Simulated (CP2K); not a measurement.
# Aziridine: bond lengths and angles

Aziridine (C₂H₅N), its geometry optimised with PBE in CP2K. Hydrogen atoms carry no label.

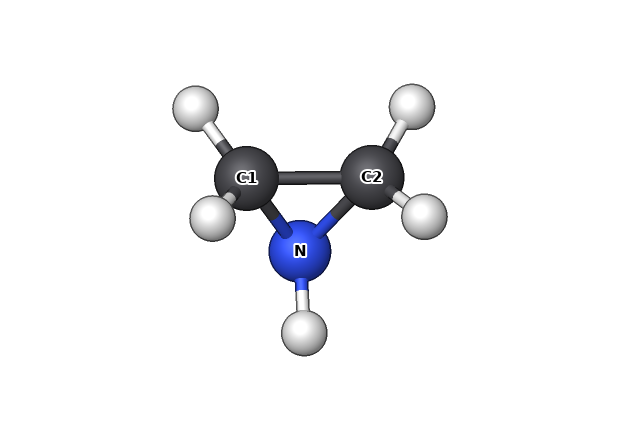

| bond | length (Å) |
| --- | --- |
| C1–C2 | 1.488 |
| C1–N | 1.483 |
| C2–N | 1.484 |

| angle | degrees |
| --- | --- |
| C2–C1–N | 59.9 |
| C1–C2–N | 59.9 |
| C1–N–C2 | 60.2 |

Measured cost: 51 s on 2 threads of Arm Neoverse V2, shared host (CP2K, relaxation, PBE, C2H5N, 8 atoms, basis TZV2P-MOLOPT).
